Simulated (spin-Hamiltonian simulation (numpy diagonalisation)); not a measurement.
# Zero-field µSR signal of a muon near ¹⁹F

Without an applied field, a muon's spin precesses in the fields of nearby nuclear moments. The curve is computed for a muon at rest with two ¹⁹F nuclei 1.12 Å away that it sees at an angle of 115°, averaged over a powder.

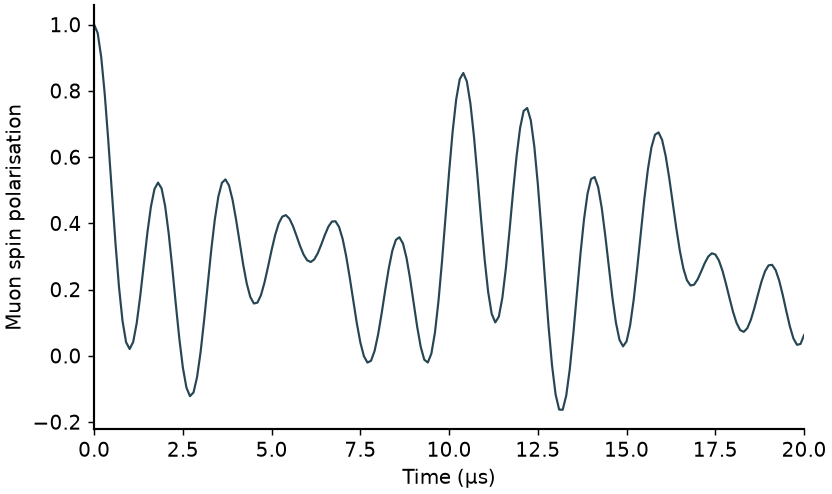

The polarisation first falls to 0.02 at 1.0 µs. The beat pattern contains several frequencies, the strongest near 0.57 and 0.49 MHz. They scale with the dipolar frequency (μ₀/4π) h γ_μ γ_n / r³, 0.254 MHz for the ¹⁹F nuclei, and so with 1/r³: with all distances 1 % longer the oscillation would be about 3 % slower. For this arrangement of nuclei a share of 0.30 doesn't oscillate.
